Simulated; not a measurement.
**Run report: CH5OSi, geometry relaxation**

- system: CH5OSi, multiplicity 2
- method: MP2/6-31G*, UHF

The geometry comes from this level: PBE0-D4/def2-TZVP. Figures and captions count atoms from 1; the log counts them from 0 in places.

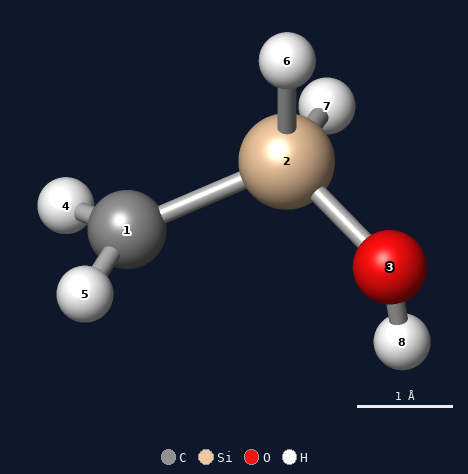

*The structure as given in the input (ball-and-stick view, seen at a tilt; atoms are numbered from 1 in the order of the input).*

Bond lengths as drawn: C–H 1.09 Å, C–Si 1.84 Å, H–O 0.96 Å, H–Si 1.48 to 1.49 Å and O–Si 1.65 Å.

Results in brief:

```csv
quantity,value
outcome,converged
total energy,−404.915663 hartree
SCF energy,−404.551339 hartree
MP2 energy,−404.915663 hartree
correlation energy,−0.364323 hartree
basis functions,59
largest force,0.001 eV/Å
⟨S²⟩,0.760
SCF solution under orbital rotations,stable
HOMO of the SCF reference (either spin),−10.65 eV
LUMO of the SCF reference (either spin),2.24 eV
hardware,"1 thread of Arm Neoverse V2, 24 GiB of memory available, shared host"
wall time,26 s
peak memory,0.13 GiB
```

Input file:
```yaml
basis:
  gaussian: {orbitals: "6-31G*"}
crystal:
  periodic: [false, false, false]
  atoms:
    - {symbol: C, position_ang: [-0.861500, 0.517800, -0.791400]}
    - {symbol: Si, position_ang: [0.654000, -0.005200, 0.111100]}
    - {symbol: O, position_ang: [0.302800, -0.724400, 1.554400]}
    - {symbol: H, position_ang: [-0.970800, 0.416800, -1.867000]}
    - {symbol: H, position_ang: [-1.703100, 0.991500, -0.293300]}
    - {symbol: H, position_ang: [1.495600, 1.161100, 0.480600]}
    - {symbol: H, position_ang: [1.431000, -0.912300, -0.779800]}
    - {symbol: H, position_ang: [-0.255800, -1.502300, 1.529400]}
magnetization: {spin_polarized: true, initial_magnetization: 1}
correlation: {method: mp2}
relax: {f_tol: 0.002}
output: {orbitals: {seedname: orbitals}}
```

Command:
```bash
dft run run.yaml --threads 1 --pin off --max-ram 3480MiB --events-out events.jsonl --progress --plain --runs-dir runs
```

The program's output:
```
The last accepted step is kept in runs//last_step.txt (removed where the run ends without a failure and the disk answers)
Functional definition: HF
  name "HF"
  exchange = exact_x
  correlation = 0
these checks for a lower state are left out or cut short: cluster_reference
642 factors; integrals over basis functions are off by at most 4.5e-4 eV
mean field evaluation 1: about -11005.7155 eV, gradient 2.4e1 eV
mean field evaluation 2: about -11005.7583 eV, gradient 2.4e1 eV
mean field evaluation 4: about -11008.3627 eV, gradient 2.3e0 eV
mean field evaluation 8: about -11008.4170 eV, gradient 3.2e-1 eV
mean field -11008.41919986 eV, -404.5519438202 hartree, gradient 5.6e-6 eV, S^2 0.759996; 0 other end points of the search recorded, 0 dependent functions left out
7 core orbitals not correlated: weight in the atoms' cores, before any rotation towards them, 1.000 or more for the frozen orbitals, at most 0.000 for the correlated occupied ones
reference -11008.41919986 eV, -404.5519438202 hartree; 10, 9 occupied and 42, 43 virtual orbitals, 642 factors
second order -9.87982024 eV of doubles, -0.00000000 eV of singles
the calculation of the forces begins
mean field evaluation 16: about -11008.3607 eV, gradient 2.0e-1 eV
relax step   1: F+E_penalty+E_count = -11018.29902010 eV  Δ(F+E_penalty+E_count) = +0.000e0 eV  max|allowed force component| = 6.903e-1 eV/Å  Δτ_max = 0.0000 Å  (42 SCF iters, accepted)
these checks for a lower state are left out or cut short: starts, cluster_reference, orbital_swaps, neighbouring_geometries, increment
642 factors; integrals over basis functions are off by at most 4.5e-4 eV
mean field -11008.41338902 eV, -404.5517302758 hartree, gradient 7.8e-6 eV, S^2 0.760056; 0 other end points of the search recorded, 0 dependent functions left out
[... from here on the field's lines of each further geometry are left out, up to the last ...]
relax step   2: F+E_penalty+E_count = -11018.31049864 eV  Δ(F+E_penalty+E_count) = -1.148e-2 eV  max|allowed force component| = 3.970e-1 eV/Å  Δτ_max = 0.0191 Å  (32 SCF iters, accepted)
relax step   3: F+E_penalty+E_count = -11018.31426665 eV  Δ(F+E_penalty+E_count) = -3.768e-3 eV  max|allowed force component| = 7.281e-2 eV/Å  Δτ_max = 0.0275 Å  (36 SCF iters, accepted)
relax step   4: F+E_penalty+E_count = -11018.31390213 eV  Δ(F+E_penalty+E_count) = +3.645e-4 eV  max|allowed force component| = 1.569e-1 eV/Å  Δτ_max = 0.0167 Å  (32 SCF iters, rejected (line search))
relax step   5: F+E_penalty+E_count = -11018.31487487 eV  Δ(F+E_penalty+E_count) = -6.082e-4 eV  max|allowed force component| = 2.154e-2 eV/Å  Δτ_max = 0.0081 Å  (32 SCF iters, accepted)
relax step   6: F+E_penalty+E_count = -11018.31586828 eV  Δ(F+E_penalty+E_count) = -9.934e-4 eV  max|allowed force component| = 8.993e-2 eV/Å  Δτ_max = 0.0840 Å  (36 SCF iters, accepted)
relax step   7: F+E_penalty+E_count = -11018.31632073 eV  Δ(F+E_penalty+E_count) = -4.524e-4 eV  max|allowed force component| = 1.136e-2 eV/Å  Δτ_max = 0.0354 Å  (35 SCF iters, accepted)
relax step   8: F+E_penalty+E_count = -11018.31632489 eV  Δ(F+E_penalty+E_count) = -4.156e-6 eV  max|allowed force component| = 7.839e-2 eV/Å  Δτ_max = 0.0456 Å  (37 SCF iters, accepted)
relax step   9: F+E_penalty+E_count = -11018.31645747 eV  Δ(F+E_penalty+E_count) = -1.326e-4 eV  max|allowed force component| = 1.914e-2 eV/Å  Δτ_max = 0.0128 Å  (32 SCF iters, accepted)
relax step  10: F+E_penalty+E_count = -11018.31648357 eV  Δ(F+E_penalty+E_count) = -2.609e-5 eV  max|allowed force component| = 1.689e-3 eV/Å  Δτ_max = 0.0065 Å  (30 SCF iters, accepted)
relax step  11: F+E_penalty+E_count = -11018.31648749 eV  Δ(F+E_penalty+E_count) = -3.925e-6 eV  max|allowed force component| = 7.737e-3 eV/Å  Δτ_max = 0.0148 Å  (30 SCF iters, accepted)
relax step  12: F+E_penalty+E_count = -11018.31649144 eV  Δ(F+E_penalty+E_count) = -3.949e-6 eV  max|allowed force component| = 5.589e-3 eV/Å  Δτ_max = 0.0084 Å  (32 SCF iters, accepted)
relax step  13: F+E_penalty+E_count = -11018.31644673 eV  Δ(F+E_penalty+E_count) = +4.471e-5 eV  max|allowed force component| = 2.419e-2 eV/Å  Δτ_max = 0.0036 Å  (31 SCF iters, rejected (line search))
relax step  14: F+E_penalty+E_count = -11018.31649703 eV  Δ(F+E_penalty+E_count) = -5.591e-6 eV  max|allowed force component| = 6.639e-4 eV/Å  Δτ_max = 0.0015 Å  (30 SCF iters, accepted)
7 core orbitals not correlated: weight in the atoms' cores, before any rotation towards them, 1.000 or more for the frozen orbitals, at most 0.000 for the correlated occupied ones
reference -11008.40275484 eV, -404.5513394770 hartree; 10, 9 occupied and 42, 43 virtual orbitals, 642 factors
second order -9.91374249 eV of doubles, -0.00000000 eV of singles
the calculation of the forces begins
relax step  15: F+E_penalty+E_count = -11018.31649733 eV  Δ(F+E_penalty+E_count) = -2.955e-7 eV  max|allowed force component| = 7.561e-4 eV/Å  Δτ_max = 0.0021 Å  (30 SCF iters, accepted)
```

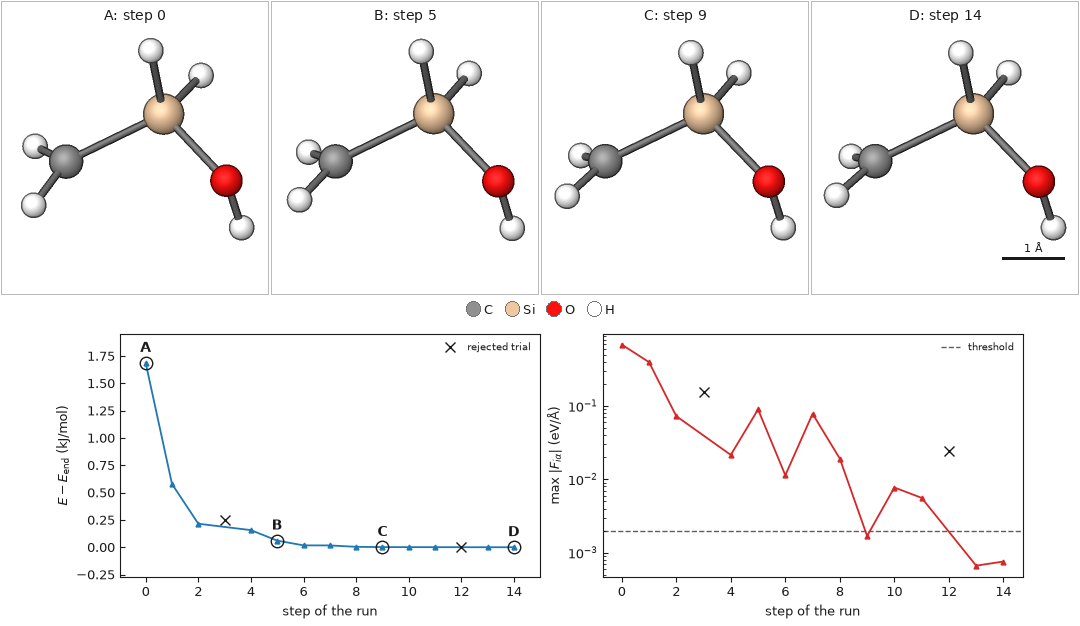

*Frames of the relaxation (ball-and-stick view, seen at a tilt) above the curves, on which the letters mark them (the first geometry is step 0 here and step 1 in the log).*

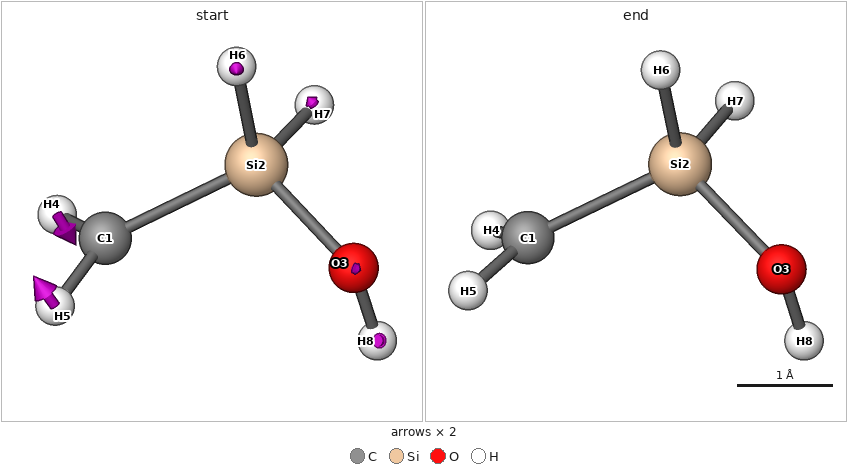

*Before (left) and after (right) the relaxation, at one scale (ball-and-stick view, seen at a tilt). The pink arrows give the displacements, magnified 2 times.*

The energy falls by 1.69 kJ/mol in 14 geometry steps. Largest force component: 0.69 eV/Å at the start, 0.00076 eV/Å at the end. The line search rejected the trial steps at points 3, 12 (counted from 0) and went back. The largest moves after the best rigid fit, 0.21 Å, are those of H4 and H5. Largest moves by element: H 0.21 Å, O 0.05 Å, Si 0.02 Å, C 0.02 Å. Among the contacts that change: Si2–O3 1.650 → 1.676 Å, C1–Si2 1.840 → 1.854 Å, O3–H8 0.958 → 0.970 Å, Si2–H6 1.485 → 1.481 Å. (Atoms are counted from 1 in the order of the input.)

```
these checks for a lower state are left out or cut short: cluster_reference
642 factors; integrals over basis functions are off by at most 4.4e-4 eV
mean field -11008.40275484 eV, -404.5513394770 hartree, gradient 1.3e-6 eV, S^2 0.760022; 1 other end points of the search recorded, 0 dependent functions left out
7 core orbitals not correlated: weight in the atoms' cores, before any rotation towards them, 1.000 or more for the frozen orbitals, at most 0.000 for the correlated occupied ones
reference -11008.40275484 eV, -404.5513394770 hartree; 10, 9 occupied and 42, 43 virtual orbitals, 642 factors
second order -9.91374249 eV of doubles, -0.00000000 eV of singles
the calculation of the forces begins
Total energy: -11018.31649733 eV, -404.9156627936 hartree
Atom 0 at    -0.863057     0.532664    -0.797378 Å, force    -0.000344    -0.000215    -0.000756 eV/Å
Atom 1 at     0.658716     0.008649     0.122090 Å, force     0.000097    -0.000296     0.000327 eV/Å
Atom 2 at     0.309810    -0.769034     1.565121 Å, force     0.000047     0.000007    -0.000246 eV/Å
Atom 3 at    -1.064255     0.236369    -1.822264 Å, force     0.000203     0.000008     0.000176 eV/Å
Atom 4 at    -1.621333     1.173258    -0.357003 Å, force    -0.000143     0.000240     0.000309 eV/Å
Atom 5 at     1.466693     1.178341     0.535879 Å, force     0.000248     0.000337     0.000103 eV/Å
Atom 6 at     1.450322    -0.856093    -0.795557 Å, force    -0.000076    -0.000023    -0.000027 eV/Å
Atom 7 at    -0.244697    -1.561154     1.493111 Å, force    -0.000032    -0.000058     0.000115 eV/Å
Dipole moment:    -0.298547    -0.160562    -0.252214 e Å
Checks for a lower state left out: cluster_reference
```

Trajectory as extended XYZ (Å, eV, eV/Å), 15 frames, from step=1 to step=15:
```
8
Properties=species:S:1:pos:R:3:forces:R:3 step=1 energy=-11018.29902
C    -0.8615    0.5178   -0.7914   -0.2272   0.0593  -0.1586
Si    0.6540   -0.0052    0.1111    0.4342   0.2723  -0.4383
O     0.3028   -0.7244    1.5544    0.1661   0.1437   0.6903
H    -0.9708    0.4168   -1.8670   -0.0232   0.0050   0.0017
H    -1.7031    0.9915   -0.2933    0.0168   0.0016  -0.0247
H     1.4956    1.1611    0.4806   -0.0184  -0.0455  -0.0156
H     1.4310   -0.9123   -0.7798   -0.0163   0.0310  -0.0411
H    -0.2558   -1.5023    1.5294   -0.3319  -0.4674  -0.0136
8
Properties=species:S:1:pos:R:3:forces:R:3 step=2 energy=-11018.31050
C    -0.8649    0.5164   -0.7964   -0.1069   0.0599  -0.0429
Si    0.6560   -0.0028    0.1153    0.1984   0.1210  -0.3296
O     0.3048   -0.7294    1.5667    0.0062  -0.0492   0.3970
H    -0.9763    0.4091   -1.8711    0.0013  -0.0159   0.0040
H    -1.7002    1.0067   -0.3045    0.0023  -0.0009  -0.0105
H     1.4992    1.1603    0.4831   -0.0203  -0.0161   0.0142
H     1.4282   -0.9006   -0.7891   -0.0031   0.0056   0.0012
H    -0.2545   -1.5169    1.5399   -0.0779  -0.1044  -0.0333
8
Properties=species:S:1:pos:R:3:forces:R:3 step=3 energy=-11018.31427
C    -0.8636    0.5281   -0.7997   -0.0131  -0.0360  -0.0146
Si    0.6613   -0.0005    0.1127   -0.0210   0.0275  -0.0562
O     0.3051   -0.7346    1.5735   -0.0085  -0.0430   0.0728
H    -0.9898    0.3853   -1.8693    0.0085   0.0017   0.0227
H    -1.6972    1.0238   -0.3106    0.0178   0.0130  -0.0012
H     1.4990    1.1606    0.4927    0.0033  -0.0047   0.0087
H     1.4334   -0.8946   -0.7949   -0.0082   0.0030   0.0092
H    -0.2559   -1.5251    1.5396    0.0211   0.0384  -0.0414
8
Properties=species:S:1:pos:R:3:forces:R:3 step=4 energy=-11018.31390 accepted=F
C    -0.8666    0.5266   -0.8010    0.1569  -0.0841   0.1332
Si    0.6580    0.0006    0.1135    0.0323   0.0594  -0.0623
O     0.3032   -0.7310    1.5763   -0.0022  -0.0193   0.0287
H    -0.9889    0.3758   -1.8660   -0.0578   0.0078  -0.1023
H    -1.6883    1.0277   -0.3044   -0.1006   0.0649  -0.0149
H     1.4970    1.1607    0.4937    0.0001   0.0063  -0.0008
H     1.4311   -0.8949   -0.7915   -0.0056  -0.0047   0.0058
H    -0.2533   -1.5225    1.5233   -0.0230  -0.0303   0.0126
8
Properties=species:S:1:pos:R:3:forces:R:3 step=5 energy=-11018.31488
C    -0.8670    0.5222   -0.7989    0.0166   0.0028   0.0147
Si    0.6602    0.0009    0.1131   -0.0151  -0.0182   0.0003
O     0.3069   -0.7354    1.5758    0.0088   0.0041   0.0117
H    -0.9902    0.3817   -1.8684   -0.0050  -0.0086  -0.0010
H    -1.6934    1.0309   -0.3117   -0.0002   0.0061  -0.0048
H     1.4983    1.1612    0.4945   -0.0043   0.0047  -0.0009
H     1.4319   -0.8940   -0.7933   -0.0007   0.0037   0.0015
H    -0.2545   -1.5246    1.5329   -0.0001   0.0054  -0.0215
8
Properties=species:S:1:pos:R:3:forces:R:3 step=6 energy=-11018.31587
C    -0.8642    0.5240   -0.7953   -0.0109   0.0079  -0.0024
Si    0.6623    0.0032    0.1175    0.0248   0.0899   0.0148
O     0.3094   -0.7526    1.5703    0.0026  -0.0176   0.0040
H    -1.0251    0.3083   -1.8471    0.0060  -0.0076  -0.0027
H    -1.6610    1.0946   -0.3273    0.0062   0.0027   0.0053
H     1.4889    1.1709    0.5143   -0.0443  -0.0533  -0.0136
H     1.4434   -0.8712   -0.7979    0.0115  -0.0259  -0.0067
H    -0.2615   -1.5342    1.5096    0.0041   0.0039   0.0013
8
Properties=species:S:1:pos:R:3:forces:R:3 step=7 energy=-11018.31632
C    -0.8645    0.5281   -0.7955    0.0034  -0.0032  -0.0114
Si    0.6604    0.0058    0.1189    0.0026   0.0058   0.0055
O     0.3107   -0.7591    1.5681   -0.0002  -0.0030   0.0062
H    -1.0374    0.2822   -1.8386   -0.0046  -0.0022  -0.0034
H    -1.6474    1.1255   -0.3380    0.0013   0.0028   0.0046
H     1.4780    1.1734    0.5210   -0.0006  -0.0024   0.0020
H     1.4459   -0.8680   -0.7955   -0.0034   0.0019  -0.0032
H    -0.2535   -1.5450    1.5036    0.0014   0.0002  -0.0003
8
Properties=species:S:1:pos:R:3:forces:R:3 step=8 energy=-11018.31632
C    -0.8628    0.5316   -0.7961   -0.0472   0.0075  -0.0493
Si    0.6601    0.0091    0.1221   -0.0021  -0.0216  -0.0037
O     0.3116   -0.7679    1.5659   -0.0033   0.0011  -0.0081
H    -1.0572    0.2428   -1.8269    0.0071   0.0274   0.0784
H    -1.6284    1.1626   -0.3511    0.0344  -0.0299  -0.0291
H     1.4707    1.1771    0.5338    0.0047   0.0081   0.0033
H     1.4482   -0.8572   -0.7976    0.0019   0.0038   0.0059
H    -0.2500   -1.5552    1.4940    0.0046   0.0035   0.0025
8
Properties=species:S:1:pos:R:3:forces:R:3 step=9 energy=-11018.31646
C    -0.8638    0.5305   -0.7963   -0.0097   0.0008  -0.0186
Si    0.6595    0.0074    0.1208    0.0006  -0.0033   0.0039
O     0.3106   -0.7651    1.5666   -0.0015  -0.0026  -0.0042
H    -1.0528    0.2545   -1.8297   -0.0002   0.0055   0.0191
H    -1.6325    1.1540   -0.3486    0.0097  -0.0073  -0.0051
H     1.4714    1.1759    0.5300    0.0029   0.0046   0.0017
H     1.4487   -0.8605   -0.7962   -0.0035   0.0013   0.0012
H    -0.2491   -1.5538    1.4972    0.0018   0.0011   0.0019
8
Properties=species:S:1:pos:R:3:forces:R:3 step=10 energy=-11018.31648
C    -0.8634    0.5314   -0.7972    0.0006  -0.0002   0.0017
Si    0.6592    0.0079    0.1213   -0.0001  -0.0005  -0.0015
O     0.3099   -0.7658    1.5662   -0.0004  -0.0007  -0.0011
H    -1.0564    0.2498   -1.8278   -0.0002  -0.0005   0.0001
H    -1.6290    1.1590   -0.3509    0.0002   0.0006  -0.0008
H     1.4702    1.1768    0.5318    0.0001   0.0004   0.0002
H     1.4487   -0.8597   -0.7957   -0.0005   0.0008   0.0009
H    -0.2471   -1.5564    1.4962    0.0003  -0.0001   0.0006
8
Properties=species:S:1:pos:R:3:forces:R:3 step=11 energy=-11018.31649
C    -0.8639    0.5314   -0.7974    0.0042   0.0077   0.0034
Si    0.6583    0.0081    0.1219   -0.0001   0.0018   0.0000
O     0.3097   -0.7682    1.5657    0.0003  -0.0008  -0.0002
H    -1.0624    0.2406   -1.8244   -0.0014  -0.0024   0.0001
H    -1.6223    1.1712   -0.3559   -0.0002  -0.0042  -0.0021
H     1.4667    1.1781    0.5346   -0.0019  -0.0013  -0.0009
H     1.4500   -0.8572   -0.7951   -0.0006  -0.0009  -0.0004
H    -0.2439   -1.5610    1.4945   -0.0005   0.0000   0.0001
8
Properties=species:S:1:pos:R:3:forces:R:3 step=12 energy=-11018.31649
C    -0.8627    0.5336   -0.7979   -0.0033  -0.0028   0.0028
Si    0.6586    0.0087    0.1220    0.0012   0.0056   0.0010
O     0.3091   -0.7692    1.5648   -0.0003  -0.0015   0.0004
H    -1.0663    0.2338   -1.8214    0.0002   0.0027   0.0022
H    -1.6199    1.1756   -0.3574    0.0042  -0.0026  -0.0047
H     1.4660    1.1786    0.5365   -0.0003  -0.0009  -0.0003
H     1.4513   -0.8558   -0.7950   -0.0016  -0.0007  -0.0013
H    -0.2439   -1.5623    1.4925   -0.0002   0.0002   0.0000
8
Properties=species:S:1:pos:R:3:forces:R:3 step=13 energy=-11018.31645 accepted=F
C    -0.8626    0.5330   -0.7970   -0.0083   0.0100  -0.0044
Si    0.6591    0.0103    0.1225   -0.0080  -0.0242   0.0050
O     0.3095   -0.7701    1.5642    0.0039   0.0053   0.0064
H    -1.0642    0.2330   -1.8208   -0.0005   0.0011   0.0013
H    -1.6208    1.1753   -0.3588    0.0016  -0.0014  -0.0005
H     1.4677    1.1795    0.5372   -0.0033  -0.0051   0.0002
H     1.4480   -0.8552   -0.7966    0.0087   0.0039   0.0008
H    -0.2446   -1.5627    1.4933    0.0059   0.0105  -0.0087
8
Properties=species:S:1:pos:R:3:forces:R:3 step=14 energy=-11018.31650
C    -0.8630    0.5328   -0.7975   -0.0005   0.0000  -0.0007
Si    0.6586    0.0087    0.1222    0.0003  -0.0002   0.0004
O     0.3097   -0.7694    1.5650    0.0002   0.0001   0.0001
H    -1.0653    0.2348   -1.8216    0.0004   0.0001   0.0004
H    -1.6204    1.1749   -0.3577   -0.0002   0.0001   0.0001
H     1.4663    1.1785    0.5363    0.0000   0.0002   0.0001
H     1.4505   -0.8557   -0.7955    0.0000  -0.0003  -0.0003
H    -0.2443   -1.5618    1.4928   -0.0001   0.0000  -0.0001
8
Properties=species:S:1:pos:R:3:forces:R:3 step=15 energy=-11018.31650
C    -0.8631    0.5327   -0.7974   -0.0003  -0.0002  -0.0008
Si    0.6587    0.0086    0.1221    0.0001  -0.0003   0.0003
O     0.3098   -0.7690    1.5651    0.0000   0.0000  -0.0002
H    -1.0643    0.2364   -1.8223    0.0002   0.0000   0.0002
H    -1.6213    1.1733   -0.3570   -0.0001   0.0002   0.0003
H     1.4667    1.1783    0.5359    0.0002   0.0003   0.0001
H     1.4503   -0.8561   -0.7956   -0.0001   0.0000   0.0000
H    -0.2447   -1.5612    1.4931    0.0000  -0.0001   0.0001
```
